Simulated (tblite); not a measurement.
Run report: C₆H₁₁N₃OSi, geometry relaxation

System: C₆H₁₁N₃OSi, SMILES Cc1nnc(C=O)n1[SiH](C)C.
Method: GFN2-xTB geometry optimisation, gas phase (tblite 0.8.0).

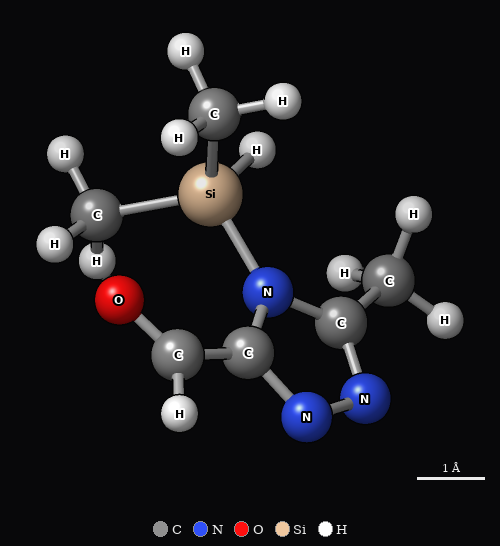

*The input geometry (ball-and-stick view, seen at a tilt).*

**Results in brief**

```tsv
quantity	value
outcome	converged
total energy	−898.7783 eV
hardware	1 CPU thread, shared host
peak memory	0.18 GiB
```

**Input**
```
{"job": {"kind": "relax", "xc": "GFN2-xTB", "basis": "xTB"}, "charge": 0, "multiplicity": 1}
C      1.240200     2.548100     0.523000
C      1.582300     1.119800     0.376700
N      2.815400     0.625000     0.509100
N      2.750800    -0.718300     0.308600
C      1.496700    -1.066400     0.090200
C      1.137400    -2.440100    -0.156500
O      0.014300    -2.864000    -0.385000
N      0.734400     0.077700     0.122300
Si    -1.002300     0.198600    -0.125700
C     -1.509900    -0.288000    -1.838300
C     -1.966000    -0.691700     1.184000
H      0.790200     2.935500    -0.399300
H      0.524600     2.707100     1.358900
H      2.132000     3.142000     0.735200
H      1.990900    -3.132400    -0.116700
H     -1.379200     1.638100     0.020700
H     -0.946300     0.288700    -2.586900
H     -1.331100    -1.353600    -2.036700
H     -2.571200    -0.091200    -2.000600
H     -3.031100    -0.503100     1.083100
H     -1.813400    -1.765000     1.148400
H     -1.669100    -0.347400     2.184700
```

The first line tells a small driver script what to run in tblite; the rest is the geometry in Å.

Command:
```bash
OMP_NUM_THREADS=1 python <driver script> task.json out
```

**What the program printed**
```
step      E/eV     max force
  0    -898.47390    2.012
  1    -898.59778    1.432
  2    -898.63167    0.826
  3    -898.65787    0.485
  4    -898.68249    0.326
  5    -898.70098    0.449
  6    -898.71516    0.386
  7    -898.72659    0.235
  8    -898.73257    0.243
  9    -898.73594    0.174
 10    -898.73853    0.150
 11    -898.74073    0.142
 12    -898.74323    0.134
 13    -898.74630    0.145
 14    -898.74974    0.144
 15    -898.75320    0.158
 16    -898.75649    0.145
 17    -898.75957    0.141
 18    -898.76245    0.119
 19    -898.76482    0.094
 20    -898.76660    0.111
 21    -898.76815    0.109
 22    -898.76984    0.121
 23    -898.77149    0.095
 24    -898.77270    0.098
 25    -898.77350    0.088
 26    -898.77417    0.079
 27    -898.77480    0.064
 28    -898.77529    0.046
 29    -898.77560    0.034
 30    -898.77578    0.036
 31    -898.77591    0.028
 32    -898.77601    0.023
 33    -898.77611    0.031
 34    -898.77623    0.041
 35    -898.77635    0.037
 36    -898.77643    0.022
 37    -898.77648    0.015
 38    -898.77653    0.021
 39    -898.77661    0.030
 40    -898.77674    0.035
 41    -898.77692    0.035
 42    -898.77713    0.030
 43    -898.77737    0.032
 44    -898.77762    0.040
 45    -898.77786    0.034
 46    -898.77804    0.028
 47    -898.77814    0.021
 48    -898.77819    0.020
 49    -898.77823    0.015
 50    -898.77825    0.012
 51    -898.77828    0.013
 52    -898.77831    0.016
 53    -898.77833    0.012
 54    -898.77835    0.009
```

**Trajectory as extended XYZ (Å, eV, eV/Å), 5 of the 55 frames kept, from step=0 to step=54**
```
22
Properties=species:S:1:pos:R:3:forces:R:3 step=0 energy=-898.47390
C     1.2402    2.5481    0.5230   -0.4390   0.3270   0.2530
C     1.5823    1.1198    0.3767    1.3230  -1.5010   0.2080
N     2.8154    0.6250    0.5091   -0.8970  -1.0190  -0.4590
N     2.7508   -0.7183    0.3086    0.2990   1.2080   0.3790
C     1.4967   -1.0664    0.0902    1.0530   1.0310   0.1510
C     1.1374   -2.4401   -0.1565   -1.1160  -0.3760  -0.1720
O     0.0143   -2.8640   -0.3850    0.6800   0.5890   0.1740
N     0.7344    0.0777    0.1223   -1.0100   0.4490  -0.1150
Si   -1.0023    0.1986   -0.1257   -0.5660   0.9640   0.1190
C    -1.5099   -0.2880   -1.8383    0.1050  -0.3970  -1.2390
C    -1.9660   -0.6917    1.1840   -0.1550  -0.3470   1.0670
H     0.7902    2.9355   -0.3993    0.0280  -0.1510   0.2330
H     0.5246    2.7071    1.3589    0.3730  -0.1910  -0.5500
H     2.1320    3.1420    0.7352   -0.0120  -0.3290  -0.0430
H     1.9909   -3.1324   -0.1167    0.1540   0.1770   0.0320
H    -1.3792    1.6381    0.0207    0.3510  -0.2270   0.0030
H    -0.9463    0.2887   -2.5869   -0.2480  -0.2590   0.1400
H    -1.3311   -1.3536   -2.0367   -0.0890   0.3620   0.0260
H    -2.5712   -0.0912   -2.0006    0.2440  -0.0570   0.0500
H    -3.0311   -0.5031    1.0831    0.0840  -0.0080  -0.0440
H    -1.8134   -1.7650    1.1484   -0.0230  -0.0650   0.0200
H    -1.6691   -0.3474    2.1847   -0.1400  -0.1780  -0.2340
22
Properties=species:S:1:pos:R:3:forces:R:3 step=14 energy=-898.74974
C     1.2509    2.5291    0.5249    0.0330   0.0650   0.0190
C     1.5919    1.1016    0.3874   -0.0720   0.0290  -0.0700
N     2.8150    0.6388    0.5035   -0.0750  -0.0940   0.0370
N     2.7727   -0.6728    0.3273   -0.0340  -0.0420  -0.0580
C     1.5223   -1.0090    0.0924   -0.0250  -0.0250   0.0230
C     1.0989   -2.3632   -0.1495    0.0560   0.0170  -0.0130
O    -0.0369   -2.7167   -0.3704   -0.0660   0.1210   0.0150
N     0.7082    0.1026    0.1185   -0.0120  -0.0270   0.0150
Si   -1.0646    0.1980   -0.1340    0.1270   0.0400   0.0540
C    -1.5074   -0.3055   -1.9004    0.0220  -0.0560  -0.0480
C    -1.9798   -0.7240    1.2397    0.0040  -0.0680   0.0420
H     0.8085    2.9058   -0.3946   -0.0270   0.0270   0.0190
H     0.5513    2.6744    1.3452   -0.0170   0.0420  -0.0180
H     2.1682    3.0686    0.7312    0.0600   0.0790   0.0240
H     1.9445   -3.0690   -0.1169   -0.0180  -0.0560  -0.0020
H    -1.2837    1.6403    0.0274   -0.0430   0.0680   0.0010
H    -0.9483    0.2522   -2.6467    0.0360   0.0090   0.0250
H    -1.3191   -1.3613   -2.0600   -0.0100  -0.0610  -0.0470
H    -2.5624   -0.1240   -2.0807    0.0080  -0.0160   0.0150
H    -3.0482   -0.5551    1.1474    0.0110  -0.0010  -0.0220
H    -1.8076   -1.7922    1.1732   -0.0070  -0.0760   0.0120
H    -1.6847   -0.3993    2.2341    0.0500   0.0220  -0.0230
22
Properties=species:S:1:pos:R:3:forces:R:3 step=27 energy=-898.77480
C     1.2693    2.5606    0.5319    0.0160  -0.0160  -0.0070
C     1.5892    1.1247    0.3868    0.0220  -0.0250   0.0380
N     2.8106    0.6495    0.5090    0.0120   0.0120  -0.0280
N     2.7690   -0.6603    0.3259   -0.0150   0.0000   0.0230
C     1.5169   -0.9892    0.0965   -0.0050   0.0010  -0.0190
C     1.0303   -2.3159   -0.1543   -0.0170  -0.0210   0.0040
O    -0.1354   -2.5748   -0.3616    0.0090   0.0340   0.0010
N     0.7089    0.1245    0.1236   -0.0120  -0.0020  -0.0090
Si   -1.0579    0.1533   -0.1381   -0.0450  -0.0450  -0.0100
C    -1.4783   -0.3490   -1.9173    0.0120   0.0150   0.0230
C    -1.9549   -0.7720    1.2527    0.0150   0.0160  -0.0120
H     0.8284    2.9509   -0.3836   -0.0060  -0.0070   0.0140
H     0.5708    2.7206    1.3517    0.0110  -0.0110  -0.0240
H     2.1977    3.0855    0.7384   -0.0110   0.0250   0.0070
H     1.8113   -3.0908   -0.1415    0.0250  -0.0010   0.0020
H    -1.3048    1.5996    0.0167   -0.0320  -0.0220  -0.0060
H    -0.8984    0.2224   -2.6376   -0.0150  -0.0060  -0.0100
H    -1.3014   -1.4037   -2.1020   -0.0040   0.0240   0.0120
H    -2.5299   -0.1528   -2.1039    0.0310   0.0070  -0.0210
H    -3.0226   -0.5908    1.1710    0.0260   0.0020   0.0300
H    -1.7978   -1.8448    1.2031   -0.0020   0.0290  -0.0050
H    -1.6312   -0.4280    2.2317   -0.0160  -0.0060  -0.0010
22
Properties=species:S:1:pos:R:3:forces:R:3 step=40 energy=-898.77674
C     1.2702    2.5593    0.5317   -0.0050  -0.0090  -0.0020
C     1.5937    1.1245    0.3895   -0.0250  -0.0040  -0.0220
N     2.8148    0.6484    0.5075   -0.0190  -0.0160   0.0110
N     2.7690   -0.6618    0.3272    0.0000  -0.0110  -0.0130
C     1.5166   -0.9878    0.0955   -0.0030  -0.0030   0.0040
C     1.0238   -2.3127   -0.1547    0.0100   0.0180   0.0020
O    -0.1445   -2.5587   -0.3627    0.0070  -0.0010   0.0020
N     0.7096    0.1272    0.1233   -0.0060  -0.0130   0.0050
Si   -1.0618    0.1440   -0.1393    0.0250   0.0240  -0.0050
C    -1.4709   -0.3474   -1.9236    0.0040  -0.0010  -0.0020
C    -1.9500   -0.7727    1.2615    0.0100   0.0030  -0.0040
H     0.8255    2.9431   -0.3844   -0.0040   0.0030   0.0050
H     0.5681    2.7125    1.3489   -0.0020   0.0080  -0.0040
H     2.1922    3.0952    0.7395   -0.0110  -0.0040   0.0000
H     1.8000   -3.0936   -0.1427   -0.0100   0.0160   0.0010
H    -1.3332    1.5878    0.0124    0.0130  -0.0250  -0.0010
H    -0.8824    0.2195   -2.6403    0.0060   0.0040   0.0080
H    -1.3009   -1.4023   -2.1090    0.0000  -0.0050   0.0010
H    -2.5182   -0.1434   -2.1225    0.0060   0.0110  -0.0020
H    -3.0170   -0.5858    1.1934    0.0040   0.0070   0.0120
H    -1.7995   -1.8453    1.2107   -0.0020  -0.0070   0.0010
H    -1.6156   -0.4307    2.2374    0.0030   0.0030   0.0020
22
Properties=species:S:1:pos:R:3:forces:R:3 step=54 energy=-898.77835
C     1.2498    2.5529    0.5278    0.0010   0.0010  -0.0010
C     1.5821    1.1201    0.3861   -0.0010   0.0010   0.0050
N     2.8050    0.6478    0.5069   -0.0010   0.0040  -0.0030
N     2.7648   -0.6625    0.3261    0.0000   0.0040   0.0020
C     1.5133   -0.9923    0.0945    0.0010   0.0000   0.0000
C     1.0163   -2.3139   -0.1564   -0.0020  -0.0020   0.0000
O    -0.1539   -2.5519   -0.3650   -0.0030   0.0010   0.0020
N     0.7036    0.1196    0.1212    0.0000   0.0000  -0.0010
Si   -1.0649    0.1312   -0.1420    0.0000  -0.0030  -0.0020
C    -1.4530   -0.3413   -1.9360   -0.0020  -0.0030  -0.0030
C    -1.9360   -0.7704    1.2796    0.0000  -0.0010  -0.0030
H     0.8034    2.9353   -0.3881    0.0030  -0.0040  -0.0040
H     0.5450    2.7042    1.3431    0.0050  -0.0050   0.0020
H     2.1682    3.0939    0.7367   -0.0020   0.0040   0.0020
H     1.7866   -3.0995   -0.1441    0.0030   0.0000  -0.0010
H    -1.3387    1.5731    0.0099    0.0000   0.0080   0.0000
H    -0.8322    0.2164   -2.6327    0.0040  -0.0010   0.0040
H    -1.3062   -1.3984   -2.1279   -0.0030  -0.0060   0.0060
H    -2.4887   -0.1059   -2.1581   -0.0030   0.0040   0.0020
H    -3.0000   -0.5594    1.2448    0.0030   0.0000   0.0020
H    -1.8102   -1.8463    1.2282   -0.0030   0.0010  -0.0070
H    -1.5647   -0.4333    2.2443    0.0000  -0.0040  -0.0040
```

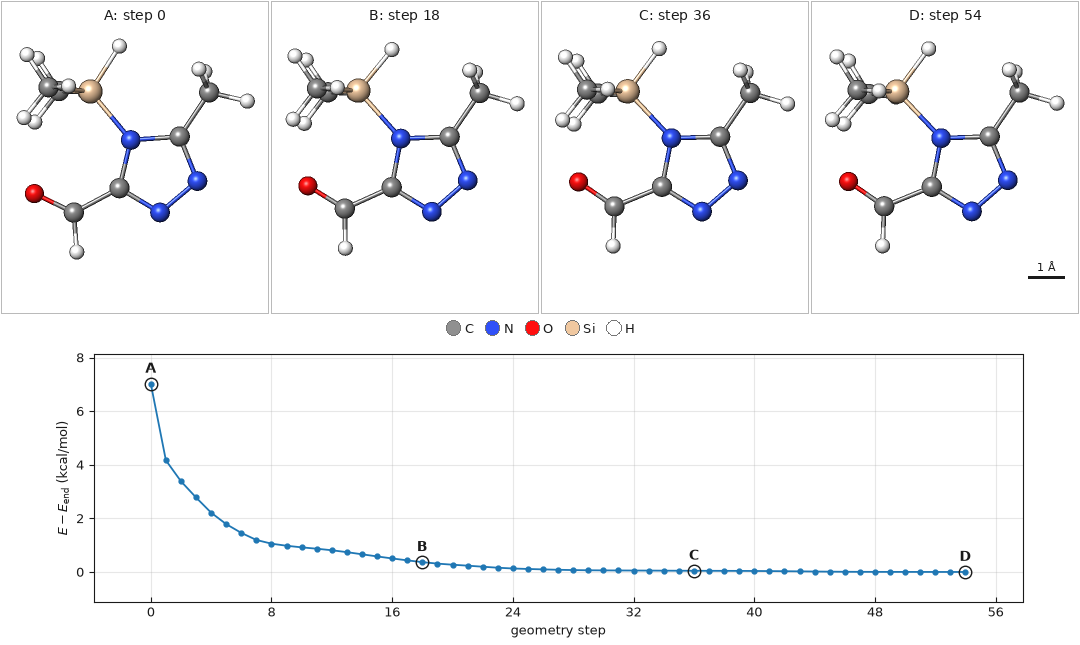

*Frames of the relaxation (ball-and-stick view, seen on its broad side) above the curves, on which the letters mark them (steps are counted from 0).*

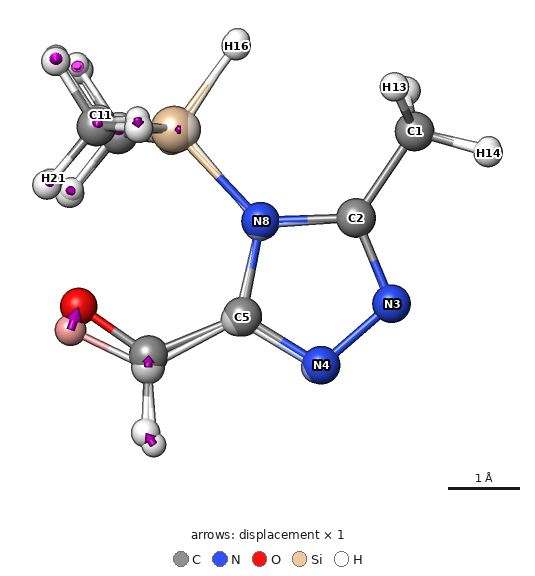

*Start (faint) and end (solid) with the displacements as pink arrows, at true length (ball-and-stick view, seen on its broad side). The two geometries are laid on each other by the best rigid fit.*

The largest move after the best rigid fit is that of O7, 0.35 Å. By element the largest moves are O 0.35 Å, H 0.21 Å, C 0.17 Å, Si 0.09 Å, N 0.06 Å. Among the contacts that change: Si9–C10 1.851 → 1.895 Å, N3–N4 1.360 → 1.323 Å, N8–Si9 1.758 → 1.788 Å, C1–H13 1.112 → 1.088 Å. Among the angles that change: C6–C5–N8 131.2° → 123.0°, N8–Si9–H16 107.5° → 100.1°, C10–Si9–C11 112.6° → 119.8°. After 54 geometry steps the energy has fallen by 7.02 kcal/mol. The largest force component goes from 1.5 to 0.008 eV/Å. (Atoms are counted from 1 in the order of the input.)
